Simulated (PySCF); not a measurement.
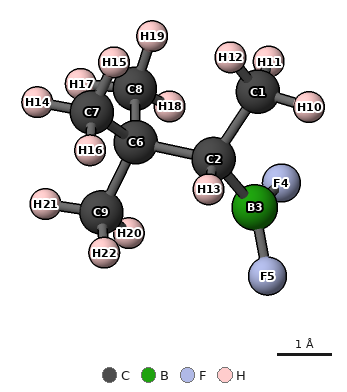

C$_{6}$H$_{13}$BF$_{2}$, before the relaxation. Style: ball-and-stick. Shown at a tilt.

The start comes from GFN2-xTB.

The calculation used PySCF, PBE0-D3(BJ)/def2-SVP geometry optimisation, gas phase.

```xyz
22

C     1.8296    0.9672   -0.2173
C     0.8674    0.0460    0.5519
B     1.4640   -1.4284    0.6069
F     1.9104   -2.0802   -0.4496
F     1.5985   -2.1102    1.7293
C    -0.5856    0.0578   -0.0132
C    -1.2568    1.4042    0.2673
C    -0.6035   -0.2151   -1.5183
C    -1.3803   -1.0416    0.7021
H     2.7856    1.0102    0.3001
H     2.0083    0.5917   -1.2204
H     1.4355    1.9773   -0.2810
H     0.7966    0.4257    1.5773
H    -2.2778    1.3930   -0.1073
H    -0.7308    2.2192   -0.2216
H    -1.2876    1.6039    1.3358
H    -1.6299   -0.3399   -1.8570
H    -0.0532   -1.1220   -1.7548
H    -0.1663    0.6119   -2.0708
H    -0.9762   -2.0240    0.4620
H    -2.4243   -1.0173    0.3969
H    -1.3340   -0.9100    1.7808
```

Q: What does the optimiser find from here?

A: The largest move after the best rigid fit is that of F4, 0.13 Å. By element the largest moves are F 0.13 Å, H 0.12 Å, B 0.05 Å, C 0.05 Å. Near-neighbour distances that change, for instance: C2–B3 1.592 → 1.568 Å, C1–H10 1.088 → 1.101 Å, C2–H13 1.096 → 1.104 Å, C1–C2 1.538 → 1.531 Å. Bond angles that change, for instance: F4–B3–F5 113.0° → 115.5°. After 9 geometry steps the energy has fallen by 0.076 eV. Largest force component: 0.58 eV/Å at the start, 0.011 eV/Å at the end. The run took roughly 4 core-minutes on a shared host.

Step by step:

| step | E − E(0), eV | largest force component, eV/Å |
| --- | --- | --- |
| 0 | 0.0000 | 0.5763 |
| 1 | -0.0650 | 0.1456 |
| 2 | -0.0725 | 0.0979 |
| 3 | -0.0744 | 0.0666 |
| 4 | -0.0751 | 0.0288 |
| 5 | -0.0756 | 0.0444 |
| 6 | -0.0755 | 0.0813 |
| 7 | -0.0755 | 0.0740 |
| 8 | -0.0755 | 0.0388 |
| 9 | -0.0756 | 0.0106 |

The structure at the end:

```xyz
22

C     1.8376    0.9959   -0.1828
C     0.8784    0.0492    0.5429
B     1.4618   -1.4057    0.5659
F     1.9505   -1.9861   -0.5217
F     1.5080   -2.1346    1.6696
C    -0.5827    0.0391   -0.0112
C    -1.2408    1.3961    0.2482
C    -0.6110   -0.2591   -1.5126
C    -1.3829   -1.0400    0.7264
H     2.8098    1.0402    0.3325
H     2.0346    0.6684   -1.2142
H     1.4490    2.0246   -0.2230
H     0.7992    0.3684    1.5973
H    -2.2855    1.3915   -0.1012
H    -0.7228    2.2115   -0.2783
H    -1.2462    1.6347    1.3236
H    -1.6513   -0.3102   -1.8703
H    -0.1278   -1.2198   -1.7469
H    -0.1013    0.5238   -2.0937
H    -1.0008   -2.0529    0.5137
H    -2.4397   -1.0233    0.4178
H    -1.3466   -0.8924    1.8173
```

The end point in the same view:

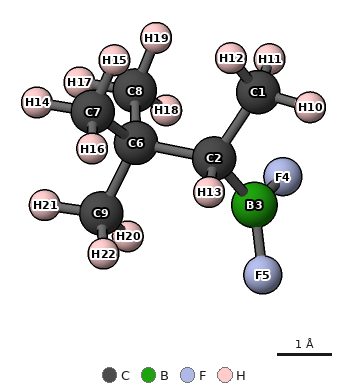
